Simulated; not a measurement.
# Band gap in an electric field: In₂S₂ bilayer, AB

Runs of an In₂S₂ bilayer, AB, by r²SCAN; each point is a run of its own. Spin–orbit coupling is left out.

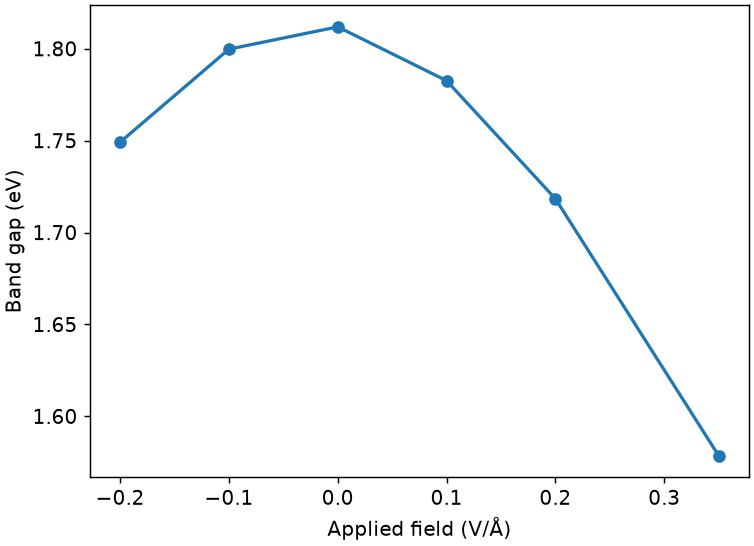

Without a field the gap is 1.81 eV; at 0.35 V/Å it is 1.58 eV.

| Applied field (V/Å) | Band gap (eV) |
| --- | --- |
| −0.2 | 1.75 |
| −0.1 | 1.80 |
| 0 | 1.81 |
| 0.1 | 1.78 |
| 0.2 | 1.72 |
| 0.35 | 1.58 |

Unless a measurement is named, the values are calculated.

Measured cost of this study's runs, whether or not they are used above (r2SCAN-D4, InS, 8 atoms, k-mesh 12×12×1, cutoff 500 eV), all on 4 threads of Arm Neoverse V1, shared host:

| run | runs | wall time |
| --- | --- | --- |
| SCF, bands and DOS | 2 | 68 to 79 s each |
| SCF and bands | 4 | 52 to 53 s each |
